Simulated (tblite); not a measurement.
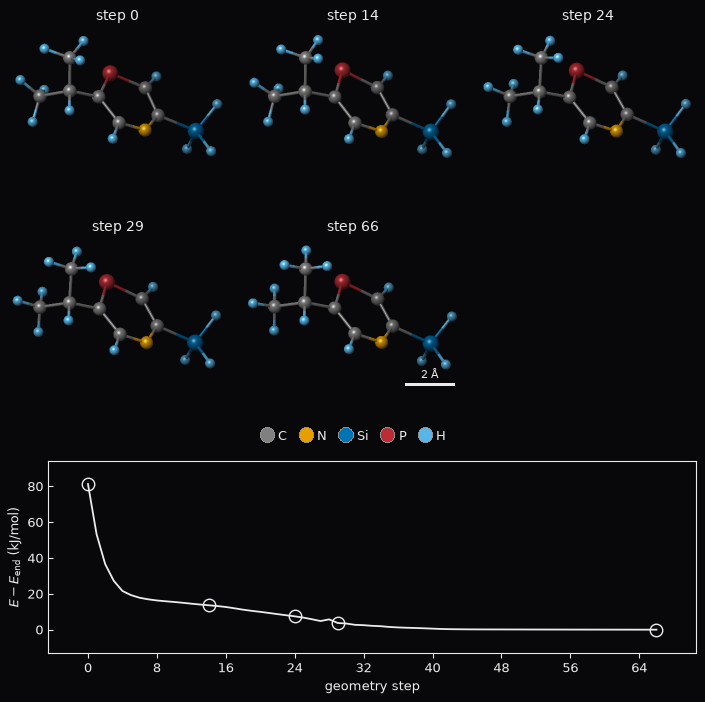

Frames of a relaxation of C₇H₁₂NPSi, marked on the history of the run. Style: ball-and-stick. Shown at a tilt.

Method: tblite 0.8.0, GFN2-xTB geometry optimisation, gas phase. 

**What happens along the run?**

The energy falls by 81.3 kJ/mol in 66 geometry steps. The atom that moves furthest after the best rigid fit is an H atom (0.70 Å). Largest moves by element: H 0.70 Å, C 0.16 Å, P 0.16 Å, Si 0.11 Å, N 0.10 Å. Some distances before and after: C–H 1.126 → 1.088 Å, C–C 1.496 → 1.528 Å, C–Si 1.869 → 1.896 Å, C–P 1.725 → 1.750 Å. Bond angles that change, for instance: C–P–C 111.1° → 99.0°, C–C–P 114.9° → 125.4°, C–N–C 130.4° → 121.5°. Among other motions, torsion angles change about C–C by about 35°, C–C by about 35°. From step 0 to 14: an H atom moves most (0.18 Å), energy −67.6 kJ/mol. From step 14 to 24: an H atom moves most (0.27 Å), energy −6.17 kJ/mol. From step 24 to 29: an H atom moves most (0.17 Å), energy −3.73 kJ/mol. From step 29 to 66: an H atom moves most (0.24 Å), energy −3.73 kJ/mol.

Run time: the GFN2-xTB geometry optimisation behind this (22 atoms in its input) took 0.72 s on one thread of AMD EPYC 9R45, with a peak memory of 0.18 GiB. The host was shared with other jobs, which can slow a run.
